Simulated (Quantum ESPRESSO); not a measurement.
# Dipole at the next field: Ti2NCl2 MXene, 1 layer

Method. Quantum ESPRESSO 7.5, vdW-DF-cx, GBRV ultrasoft, PBE files; sawtooth field along the normal with dipole correction, ions clamped, threshold 1e-9 Ry; cell area 9.058 Å².

| field (V/Å) | dipole (e Å a cell) |
| --- | --- |
| 0 | 0.00000 |
| 0.1 | 0.03402 |
| 0.2 | 0.06808 |

One more run was made and is withheld. What is the dipole at 0.4 V/Å, and what electrostatic thickness 4πα/A follows from the rows?

By hand: The slope is (0.06808 − (0.00000))/0.2 = 0.3404 e Å²/V, so 4πα/A = 180.95 × 0.3404/9.058 = 6.80 Å. Linear response gives p = 0.00000 + 0.3404 × (0.4) = 0.13616 e Å; a parabola through the three rows gives 0.13632.

**Check.** p = 0.13616 e Å. The line misses by 0.0 % of the induced dipole and the parabola by 0.1 %. The response is linear over this range.

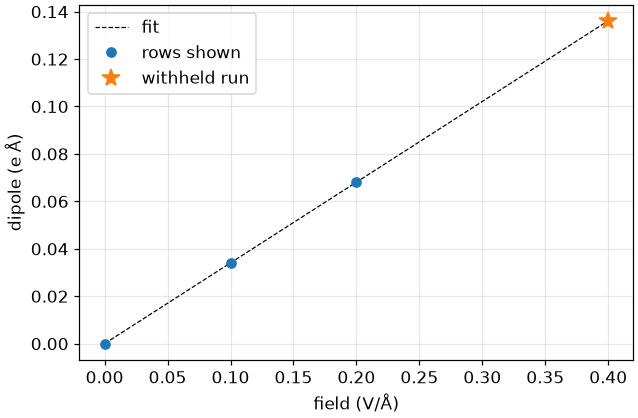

The rows shown, the fit and the withheld run.

**Limits.** Electrons alone respond; local and semilocal functionals tend to overscreen.

Measured cost of this study's runs, whether or not they are used above (Quantum ESPRESSO's pw.x, SCF, vdW-DF-cx, Ti2NCl2, 5 atoms, k-mesh 12×12×1, cutoff 40 Ry): 4 runs, 1.7 to 2.5 min each, on 4 MPI ranks of Arm Neoverse V1, shared host.
